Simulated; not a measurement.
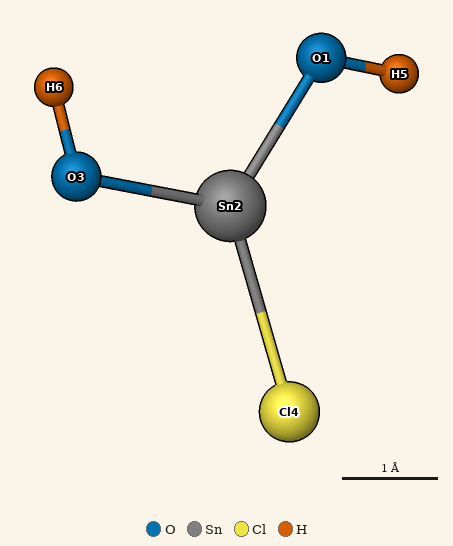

The structure (ball-and-stick view, seen at a tilt; atoms are numbered from 1 in the order of the input). Sticks mark near contacts. Bond lengths as drawn: Cl–Sn 2.28 Å, H–O 0.98 Å and O–Sn 1.93 to 1.94 Å.

## SnH2ClO2 (charge +1): single-point calculation

System: SnH2ClO2, charge +1.
Method: HF/def2-SVP, RHF, core potentials def2-SVP.

The geometry was optimised with B3LYP/def2-SVP.

**Input**
```yaml
crystal:
  periodic: [false, false, false]
  atoms:
    - symbol: O
      position_ang: [-0.490584, 1.542375, -0.260006]
    - symbol: Sn
      position_ang: [-0.108267, -0.351902, -0.159967]
    - symbol: O
      position_ang: [1.286179, -0.902420, 1.052258]
    - symbol: Cl
      position_ang: [-1.162194, -1.986776, -1.347968]
    - symbol: H
      position_ang: [-1.198337, 1.810916, -0.877383]
    - symbol: H
      position_ang: [1.715303, -0.176292, 1.546866]
basis:
  gaussian: {orbitals: def2-SVP}
total_charge: 1
hamiltonian: {xc: hf}
```

Run as:
```bash
dft run run.yaml --threads 1 --pin off --max-ram 3480MiB --events-out events.jsonl --progress --plain --runs-dir runs
```

**Log**
```
Functional definition: HF
  name "HF"
  exchange = exact_x
  correlation = 0
862 factors; integrals over basis functions are off by at most 5.7e-4 eV
mean field evaluation 1: about -22392.9165 eV, gradient 6.5e1 eV
mean field evaluation 2: about -22392.9329 eV, gradient 6.5e1 eV
mean field evaluation 4: about -22400.9996 eV, gradient 2.8e0 eV
mean field evaluation 8: about -22401.0313 eV, gradient 8.0e-4 eV
mean field -22401.03128628 eV, -823.2227158065 hartree, gradient 2.2e-5 eV, S^2 0.000000; 0 other end points of the search recorded, 0 dependent functions left out
reference -22401.03128628 eV, -823.2227158065 hartree; 28, 28 occupied and 54, 54 virtual orbitals, 862 factors
Total energy: -22401.03128628 eV, -823.2227158065 hartree
```

**Key numbers**

- outcome: converged
- total energy: −823.222716 hartree
- basis functions: 82
- SCF solution under orbital rotations: stable
- hardware: 1 thread of Arm Neoverse V2, 24 GiB of memory available, shared host
- wall time: 0.95 s
- peak memory: 0.14 GiB
